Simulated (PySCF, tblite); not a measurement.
# C2H10BNSi2: geometry, infrared bands and NMR shifts

Aim: predict the infrared bands and NMR shifts of C2H10BNSi2 (`C[Si@H]1BN[SiH2]C1`).

The runs use tblite 0.8.0 and PySCF 2.14.0, with density-fitted response routines of our own; the level of theory stands in each step. All values are computed, except where a source is named. Atoms count from 0, in the outputs and in this text.

### 1 Starting geometry

16 atoms, charge 0, multiplicity 1; geometry from: force field or distance geometry start.

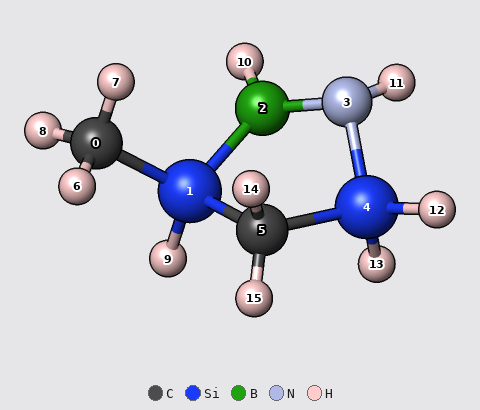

The starting geometry (carbon dark grey, silicon blue, boron green, nitrogen light blue, hydrogen pink), atoms numbered; sticks join atoms by distance.

### 2 Optimising the geometry with GFN2-xTB

What the job is given:

```
{"job": {"kind": "relax", "xc": "GFN2-xTB", "basis": "xTB"}, "charge": 0, "multiplicity": 1}
C      2.348100     0.034300    -0.568200
Si     0.809300     0.145500     0.469900
B     -0.376400     1.575600    -0.075700
N     -1.656000     0.995100    -0.700000
Si    -1.948100    -0.565600     0.170500
C     -0.249800    -1.347200     0.032100
H      2.697800    -1.018200    -0.536600
H      2.083000     0.301200    -1.603100
H      3.147100     0.731000    -0.245600
H      1.074000     0.226800     1.914100
H     -0.146700     2.741200    -0.077800
H     -2.474100     1.614000    -0.604700
H     -2.992000    -1.371400    -0.452100
H     -2.193200    -0.264800     1.567600
H     -0.006300    -1.611200    -1.014400
H     -0.124400    -2.177400     0.754200
```

Started as:

```sh
> OMP_NUM_THREADS=1 python probes_run.py task.json out
```

This one command runs all jobs of the session in turn.

What it wrote:

```text
step      E/eV     max force
  0    -462.03777    3.327
  1    -462.34670    2.328
  2    -462.55168    2.148
  3    -462.63829    0.777
  4    -462.73909    0.779
  5    -462.77899    0.657
  6    -462.81416    0.607
  7    -462.84983    0.566
  8    -462.88487    0.534
  9    -462.91430    0.480
 10    -462.93478    0.347
 11    -462.95009    0.359
 12    -462.96437    0.474
 13    -462.97937    0.437
 14    -462.99381    0.403
 15    -463.00691    0.268
 16    -463.01688    0.196
 17    -463.02455    0.201
 18    -463.03027    0.201
 19    -463.03407    0.139
 20    -463.03708    0.148
 21    -463.04048    0.177
 22    -463.04496    0.218
 23    -463.05024    0.236
 24    -463.05496    0.177
 25    -463.05839    0.126
 26    -463.06125    0.134
 27    -463.06446    0.165
 28    -463.06787    0.159
 29    -463.07053    0.117
 30    -463.07215    0.099
 31    -463.07331    0.096
 32    -463.07455    0.119
 33    -463.07596    0.123
 34    -463.07717    0.098
 35    -463.07797    0.083
 36    -463.07862    0.091
 37    -463.07937    0.100
 38    -463.08018    0.086
 39    -463.08086    0.061
 40    -463.08130    0.048
 41    -463.08165    0.061
 42    -463.08209    0.074
 43    -463.08261    0.066
 44    -463.08305    0.057
 45    -463.08335    0.039
 46    -463.08361    0.058
 47    -463.08395    0.068
 48    -463.08443    0.065
 49    -463.08498    0.059
 50    -463.08547    0.053
 51    -463.08588    0.060
 52    -463.08635    0.059
 53    -463.08689    0.074
 54    -463.08747    0.062
 55    -463.08804    0.056
 56    -463.08857    0.071
 57    -463.08905    0.060
 58    -463.08941    0.055
 59    -463.08967    0.051
 60    -463.08991    0.052
 61    -463.09022    0.058
 62    -463.09059    0.059
 63    -463.09095    0.056
 64    -463.09122    0.041
 65    -463.09149    0.040
 66    -463.09185    0.059
 67    -463.09237    0.068
 68    -463.09292    0.055
 69    -463.09338    0.065
 70    -463.09378    0.065
 71    -463.09426    0.064
 72    -463.09483    0.061
 73    -463.09535    0.049
 74    -463.09569    0.048
 75    -463.09597    0.052
 76    -463.09629    0.062
 77    -463.09677    0.055
 78    -463.09713    0.045
 79    -463.09733    0.040
 80    -463.09749    0.041
 81    -463.09770    0.050
 82    -463.09797    0.064
 83    -463.09826    0.057
 84    -463.09852    0.041
 85    -463.09878    0.040
 86    -463.09911    0.049
 87    -463.09951    0.056
 88    -463.09982    0.038
 89    -463.10004    0.035
 90    -463.10024    0.038
 91    -463.10053    0.055
 92    -463.10083    0.066
 93    -463.10123    0.061
 94    -463.10148    0.032
 95    -463.10163    0.030
 96    -463.10175    0.036
 97    -463.10198    0.039
 98    -463.10226    0.038
 99    -463.10249    0.033
100    -463.10264    0.024
101    -463.10271    0.023
102    -463.10277    0.020
103    -463.10283    0.019
104    -463.10289    0.016
105    -463.10295    0.014
106    -463.10300    0.018
107    -463.10304    0.014
108    -463.10307    0.014
109    -463.10310    0.011
110    -463.10314    0.012
111    -463.10318    0.018
112    -463.10324    0.021
113    -463.10328    0.021
114    -463.10331    0.018
115    -463.10335    0.016
116    -463.10339    0.015
117    -463.10343    0.014
118    -463.10347    0.020
119    -463.10350    0.022
120    -463.10355    0.023
121    -463.10365    0.026
122    -463.10379    0.031
123    -463.10394    0.030
124    -463.10406    0.024
125    -463.10415    0.030
126    -463.10426    0.032
127    -463.10440    0.049
128    -463.10464    0.045
129    -463.10508    0.051
130    -463.10531    0.026
131    -463.10545    0.028
132    -463.10578    0.044
133    -463.10599    0.050
134    -463.10626    0.063
135    -463.10651    0.046
136    -463.10661    0.039
137    -463.10670    0.024
138    -463.10674    0.018
139    -463.10678    0.015
140    -463.10680    0.013
141    -463.10682    0.011
142    -463.10685    0.011
143    -463.10686    0.007
```

Along the way: (not every step is listed)

| step | energy from step 0 (eV) | largest force (eV/Å) |
| --- | --- | --- |
| 0 | 0.0000 | 3.3267 |
| 1 | -0.3089 | 2.3284 |
| 2 | -0.5139 | 2.1477 |
| 3 | -0.6005 | 0.7771 |
| 4 | -0.7013 | 0.7785 |
| 5 | -0.7412 | 0.6574 |
| 6 | -0.7764 | 0.6072 |
| 7 | -0.8121 | 0.5663 |
| 8 | -0.8471 | 0.5335 |
| 21 | -1.0027 | 0.1768 |
| 34 | -1.0394 | 0.0982 |
| 47 | -1.0462 | 0.0676 |
| 60 | -1.0521 | 0.0523 |
| 73 | -1.0576 | 0.0491 |
| 86 | -1.0613 | 0.0485 |
| 99 | -1.0647 | 0.0332 |
| 112 | -1.0655 | 0.0212 |
| 125 | -1.0664 | 0.0300 |
| 138 | -1.0690 | 0.0179 |
| 139 | -1.0690 | 0.0150 |
| 140 | -1.0690 | 0.0125 |
| 141 | -1.0691 | 0.0114 |
| 142 | -1.0691 | 0.0112 |
| 143 | -1.0691 | 0.0067 |

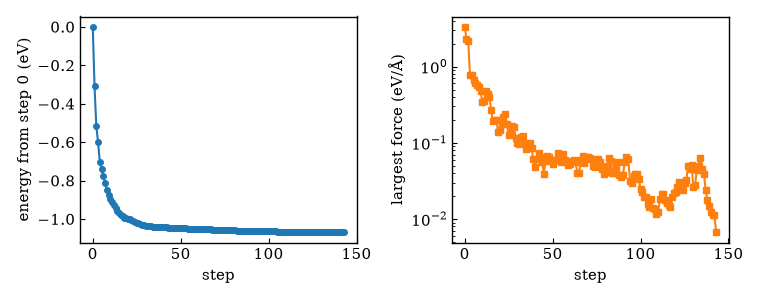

Energy and largest force along the relaxation.

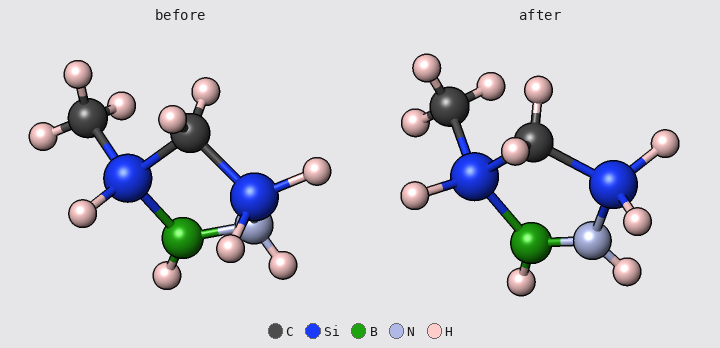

Before and after, at one scale.

Distances of close pairs at the start and the end, largest changes first:

| bond | before (Å) | after (Å) | change (Å) |
| --- | --- | --- | --- |
| B2–N3 | 1.538 | 1.394 | -0.143 |
| Si1–C5 | 1.882 | 1.939 | +0.057 |
| C0–Si1 | 1.860 | 1.914 | +0.054 |
| N3–Si4 | 1.811 | 1.759 | -0.051 |
| Si1–B2 | 1.936 | 1.963 | +0.027 |
| C0–H6 | 1.110 | 1.086 | -0.024 |
| C0–H8 | 1.108 | 1.086 | -0.022 |
| N3–H11 | 1.030 | 1.010 | -0.021 |

The end geometry stands in the next job.

### 3 Vibrational analysis with GFN2-xTB

What the job is given:

```
{"job": {"kind": "ir", "xc": "GFN2-xTB", "basis": "xTB"}, "charge": 0, "multiplicity": 1}
C      2.291473    -0.012352    -0.828616
Si     0.932479     0.265540     0.490122
B     -0.396341     1.665923     0.134336
N     -1.652017     1.104011    -0.093054
Si    -1.952643    -0.629208    -0.065494
C     -0.249128    -1.271088     0.439174
H      2.846943    -0.926717    -0.643652
H      1.867444    -0.078657    -1.827108
H      3.002786     0.807772    -0.829187
H      1.636746     0.218461     1.798989
H     -0.281705     2.835921     0.091947
H     -2.443289     1.698102    -0.293627
H     -2.390543    -1.021409    -1.412311
H     -3.031293    -0.864390     0.903518
H      0.108560    -2.033170    -0.249834
H     -0.297071    -1.749795     1.414879
```

What it wrote:

```text
mode    cm-1     km/mol
  1      29.5      0.01
  2     121.9      0.10
  3     131.0      0.09
  4     177.3      1.23
  5     252.2      0.54
  6     314.6      1.56
  7     442.0     10.79
  8     464.9     30.97
  9     549.1     22.11
 10     576.7     21.21
 11     603.6     12.88
 12     616.9     56.16
 13     637.6     36.00
 14     656.4     39.57
 15     680.4    114.26
 16     713.8     60.25
 17     738.6    153.45
 18     749.5    181.88
 19     787.2     85.67
 20     788.9     45.84
 21     795.3    282.27
 22     817.8     79.92
 23     830.7    295.08
 24     983.5      3.50
 25    1021.4     54.07
 26    1103.4     79.07
 27    1236.5     35.12
 28    1326.4    191.66
 29    1363.6      4.00
 30    1469.3      3.05
 31    1493.9      0.15
 32    1498.1      0.28
 33    2060.5    463.29
 34    2192.1    521.60
 35    2215.3    243.55
 36    2577.2    199.55
 37    2996.1     38.24
 38    3007.3     13.40
 39    3027.0     35.33
 40    3038.8     32.71
 41    3043.0     27.54
 42    3433.1     10.43
```

Which atoms move in the most intense modes:

| cm⁻¹ | km/mol | atoms |
| --- | --- | --- |
| 750 | 181.9 | Si1 35 %, C0 28 % |
| 795 | 282.3 | H13 22 %, H12 21 %, Si4 16 %, C5 13 % |
| 831 | 295.1 | H6 32 %, H7 14 %, C0 12 % |
| 1326 | 191.7 | B2 48 %, N3 47 % |
| 2060 | 463.3 | H9 97 % |
| 2192 | 521.6 | H12 59 %, H13 37 % |
| 2215 | 243.6 | H13 60 %, H12 38 % |
| 2577 | 199.6 | H10 92 % |

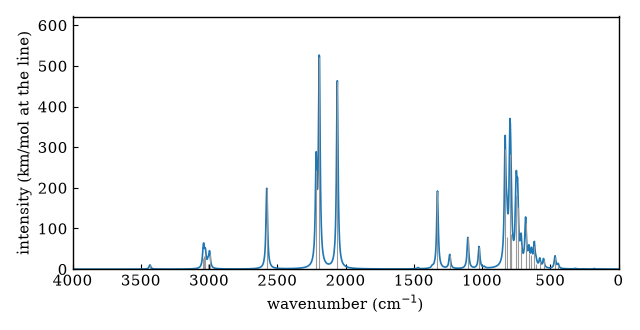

The infrared spectrum from these modes, unscaled. Lines are broadened to a width of 14 cm⁻¹ (Lorentzian).

### 4 Nuclear shieldings: PBE0/pcSseg-1

Same as in step 3 but for these lines:

```diff
@@ -1,2 +1,2 @@
-{"job": {"kind": "ir", "xc": "GFN2-xTB", "basis": "xTB"}, "charge": 0, "multiplicity": 1}
+{"job": {"kind": "nmr", "xc": "PBE0", "basis": "pcSseg-1"}, "charge": 0, "multiplicity": 1}
 C      2.291473    -0.012352    -0.828616
```

Level: GIAO PBE0/pcSseg-1 NMR shielding, non-relativistic, gas phase.

What it wrote:

```text
coarse grid: 13768 points
cycle   1  E = -740.3018118859  dE =  3.992e-01  |g| = 5.431e-01  |ddm| = 3.560e+00
cycle   2  E = -740.2643558724  dE =  3.746e-02  |g| = 6.686e-01  |ddm| = 9.999e-01
cycle   3  E = -740.3739873406  dE = -1.096e-01  |g| = 7.847e-02  |ddm| = 6.054e-01
cycle   4  E = -740.3752622738  dE = -1.275e-03  |g| = 3.220e-02  |ddm| = 8.610e-02
cycle   5  E = -740.3754969086  dE = -2.346e-04  |g| = 7.742e-03  |ddm| = 2.982e-02
cycle   6  E = -740.3755122061  dE = -1.530e-05  |g| = 1.808e-03  |ddm| = 9.886e-03
cycle   7  E = -740.3755130670  dE = -8.609e-07  |g| = 4.539e-04  |ddm| = 2.116e-03
final grid: 122192 points
cycle   8  E = -740.4055308191  dE = -2.438e-05  |g| = 7.983e-03  |ddm| = 2.251e-02
cycle   9  E = -740.4055190928  dE =  1.173e-05  |g| = 1.079e-02  |ddm| = 1.459e-02
cycle  10  E = -740.4055459059  dE = -2.681e-05  |g| = 1.179e-03  |ddm| = 8.323e-03
cycle  11  E = -740.4055462262  dE = -3.203e-07  |g| = 2.663e-04  |ddm| = 1.046e-03
cycle  12  E = -740.4055462421  dE = -1.592e-08  |g| = 5.963e-05  |ddm| = 2.742e-04
cycle  13  E = -740.4055462431  dE = -9.356e-10  |g| = 2.031e-05  |ddm| = 8.530e-05
converged SCF energy = -740.4055462431

GIAO shielding tensors (ppm)
atom      isotropic    diamagn.    paramagn.     s11        s22        s33       span
  0 C      190.412     252.522     -62.111    184.012    189.274    197.948     13.936
  1 Si     384.137     881.966    -497.829    334.112    390.825    427.475     93.363
  2 B       48.440     199.805    -151.365     -1.788     23.199    123.909    125.697
  3 N      105.334     323.125    -217.791    -20.206    109.907    226.301    246.507
  4 Si     359.320     880.721    -521.401    283.253    375.361    419.347    136.094
  5 C      198.877     259.347     -60.471    189.026    200.997    206.606     17.579
  6 H       31.295      30.228       1.068     26.680     29.021     38.185     11.506
  7 H       31.736      31.936      -0.200     27.150     30.124     37.934     10.784
  8 H       31.523      29.468       2.055     26.584     28.157     39.828     13.244
  9 H       27.085      29.723      -2.638     23.370     25.476     32.410      9.040
 10 H       25.610      30.374      -4.764     24.242     25.693     26.894      2.652
 11 H       26.028      29.462      -3.433     21.336     24.932     31.817     10.481
 12 H       26.551      29.417      -2.866     23.087     24.525     32.041      8.954
 13 H       26.563      28.931      -2.368     22.811     24.606     32.274      9.463
 14 H       31.967      33.016      -1.049     26.477     29.545     39.880     13.402
 15 H       31.489      31.712      -0.223     25.784     28.285     40.396     14.611
```

Run time: 25 s. Hardware: 1 thread of AMD EPYC 7R13, shared host; peak memory 0.75 GiB.

The references, computed at this level on geometries of the same kind, shield at (ppm): 1H TMS 31.72, 13C TMS 186.9, 29Si TMS 349.2, 15N NH3 267.7, 11B BF3·OEt2 100.1. Their shielding less the atom's gives the shift. The references are single molecules in the gas phase, so shifts against H2O, NH3, PH3, H3PO4 or CFCl3 are not on the usual liquid scales and can be off by tens of ppm. Atoms listed in one row are averaged.

| atoms | environment | σ (ppm) | δ (ppm) | δ scaled to CDCl3 |
| --- | --- | --- | --- | --- |
| C0 | methyl carbon bonded to Si | 190.4 | -3.5 | -5.3 |
| C5 | sp3 CH2 bonded to 2 Si | 198.9 | -12.0 | -13.6 |
| H10 | hydrogen on a boron bonded to N, Si, in a 5-membered ring | 25.61 | 6.11 | – |
| H11 | hydrogen on a nitrogen bonded to B, Si, in a 5-membered ring | 26.03 | 5.69 | – |
| H12 | hydrogen on a silicon bonded to C, N, in a 5-membered ring | 26.55 | 5.17 | – |
| H13 | hydrogen on a silicon bonded to C, N, in a 5-membered ring | 26.56 | 5.15 | – |
| H9 | hydrogen on a silicon bonded to 2 C, B, in a 5-membered ring | 27.09 | 4.63 | – |
| H15 | hydrogen on an sp3 CH2 bonded to 2 Si | 31.49 | 0.23 | 0.32 |
| H6, H7, H8 | hydrogen on a methyl carbon bonded to Si | 31.52 | 0.20 | 0.29 |
| H14 | hydrogen on an sp3 CH2 bonded to 2 Si | 31.97 | -0.25 | -0.13 |
| Si4 | silicon bonded to C, N, 2 H, in a 5-membered ring | 359.3 | -10.2 | – |
| Si1 | silicon bonded to 2 C, B, H, in a 5-membered ring | 384.1 | -35.0 | – |
| B2 | boron bonded to N, Si, H, in a 5-membered ring | 48.4 | 51.6 | – |
| N3 | nitrogen bonded to B, Si, H, in a 5-membered ring | 105.3 | 162.4 | – |

The scaled column applies a straight-line fit of computed shieldings to shifts measured in CDCl3 (root-mean-square error 0.16 ppm for H, 1.9 ppm for C).

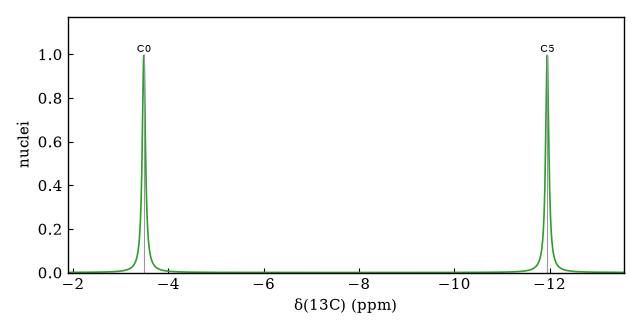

13C lines at the computed shifts, without couplings. Lines are broadened to a width of 0.08 ppm (Lorentzian).

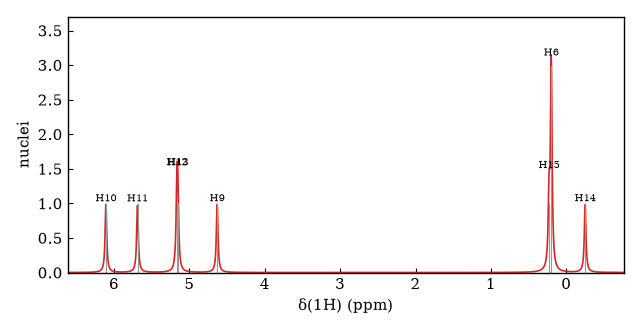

1H lines at the computed shifts, without couplings. Lines are broadened to a width of 0.03 ppm (Lorentzian).

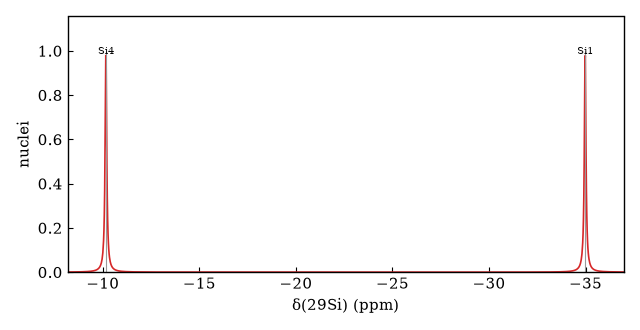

29Si lines at the computed shifts, without couplings. Lines are broadened to a width of 0.10 ppm (Lorentzian).

The run also stored atomic charges by several schemes (e):

| atoms | Mulliken | IAO | Hirshfeld | ESP fit |
| --- | --- | --- | --- | --- |
| C0 | -0.61 | -0.70 | -0.21 | -0.54 |
| Si1 | 0.63 | 0.75 | 0.30 | 0.55 |
| B2 | 0.02 | -0.16 | 0.04 | -0.03 |
| N3 | -0.65 | -0.60 | -0.25 | -0.45 |
| Si4 | 0.79 | 0.89 | 0.38 | 0.50 |
| C5 | -0.89 | -0.83 | -0.25 | -0.40 |

IAO charges:

C0 -0.70; Si1 0.75; B2 -0.16; N3 -0.60; Si4 0.89; C5 -0.83; H6 0.15; H7 0.15; H8 0.15; H9 -0.12; H10 0.01; H11 0.27; H12 -0.14; H13 -0.14; H14 0.16; H15 0.17

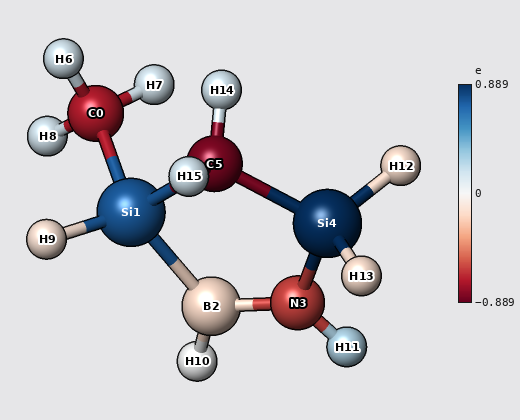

IAO charges, as colours on the atoms.

Mayer bond orders: C0–Si1 0.97, Si1–B2 1.00, B2–N3 1.32, N3–Si4 0.89, Si4–C5 0.95, C5–Si1 0.83.

Ring of atoms Si1, B2, N3, Si4, C5: NICS(0) -3.0, NICS(1) -2.8, NICS(1)zz -1.6 ppm (means of both faces).

Orbitals, density, ELF and potential are computed afterwards from the orbital file.

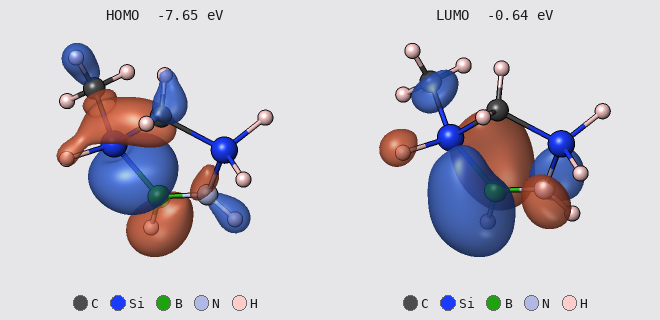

PBE0/pcSseg-1 orbitals near the gap, drawn at the value that encloses 70 % of each; the two colours are the two signs.

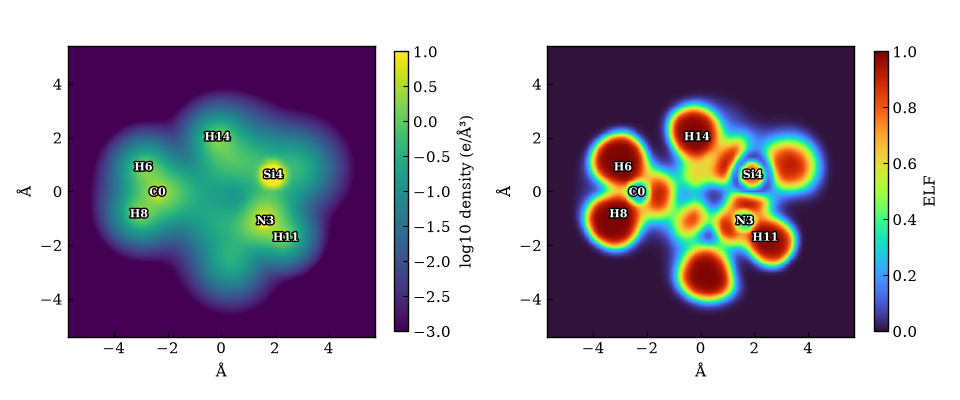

Density (left) and ELF (right) in a plane through or near 7 of the atoms.

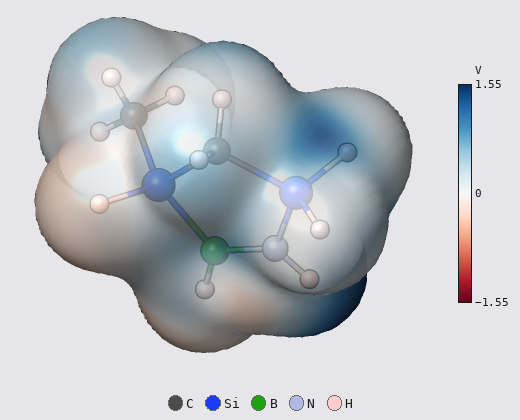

Electrostatic potential on the surface of density 0.002 e/bohr³; red is low, blue high. It runs from -0.34 to 1.55 V.

### 5 What came out

| quantity | value |
| --- | --- |
| strongest single infrared mode (GFN2-xTB) | 2192 cm⁻¹, 522 km/mol |
| zero-point energy (GFN2-xTB) | 73.7 kcal/mol |
| 13C shifts against TMS (PBE0/pcSseg-1) | -3.5, -12.0 ppm |
| 1H shifts against TMS (PBE0/pcSseg-1, means over atoms taken as alike) | 6.11, 5.69, 5.17, 5.15, 4.63, 0.23, 0.20, -0.25 ppm |
| 29Si shifts against TMS (PBE0/pcSseg-1) | -10.2, -35.0 ppm |
| 11B shifts against BF3·OEt2 (PBE0/pcSseg-1) | 51.6 ppm |
| 15N shifts against NH3 (PBE0/pcSseg-1) | 162.4 ppm |
| surface potential, least and greatest | -0.34 V and 1.55 V |

What this shows: Over 143 steps the energy fell by 1.069 eV; of the close pairs, B2–N3 changed most, 1.538 to 1.394 Å. No mode is imaginary among the 42: a minimum at this level. The strongest single mode, at 2192 cm⁻¹, moves mainly H12 and H13. Unscaled tight-binding wavenumbers are off by several per cent, some by more. Its intensities can rank the bands wrongly. At PBE0/pcSseg-1: The widest tensor belongs to N3: span 247 ppm, with a paramagnetic part of -218 ppm. By nearest atom (PBE0/pcSseg-1), the HOMO sits on B2 31 %; Si1 23 % and the LUMO on B2 43 %; N3 14 %.
